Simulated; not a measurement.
# Short-range order in amorphous 50ZnO–25In₂O₃–25Ga₂O₃ (mol %)

Amorphous 50ZnO–25In₂O₃–25Ga₂O₃ (mol %) at 5.16 g/cm³. 84 atoms were held at 2600 K for 0.7 ps with the machine-learned potential MACE-MP-0b2 and cooled to 300 K within 2.7 ps, which gives the atoms little time to settle. After that cell and atoms were relaxed with PBE, which took the density from 5.07 to 5.16 g/cm³. g(r) compares the number of pairs at each distance with that of a uniform spread of atoms, here smoothed by 0.07 Å. Other pairs aren't drawn.

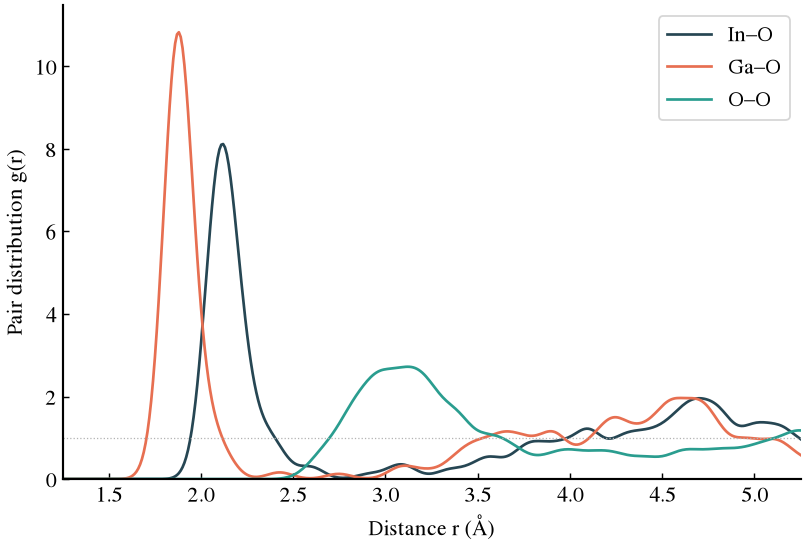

The In–O bonds average 2.18 Å, with a spread of 0.12 Å. Any cutoff between 2.61 and 2.91 Å counts the same neighbours: 4.92 for each In atom on average. The Ga–O bonds average 1.92 Å, with a spread of 0.10 Å. Any cutoff between 2.43 and 2.75 Å counts the same neighbours: 4.33 for each Ga atom on average. Beyond 5.3 Å, half the width of the box, the cell's own copies would show.

Unless a measurement is named, the values are calculated.

Measured cost: 4.2 min on 4 threads of Intel Xeon Platinum 8259CL at 2.50GHz (Skylake/Cascade Lake), shared host (cell relaxation, PBE, ZnInGaO4, 84 atoms, k-mesh 1×1×1, cutoff 420 eV).
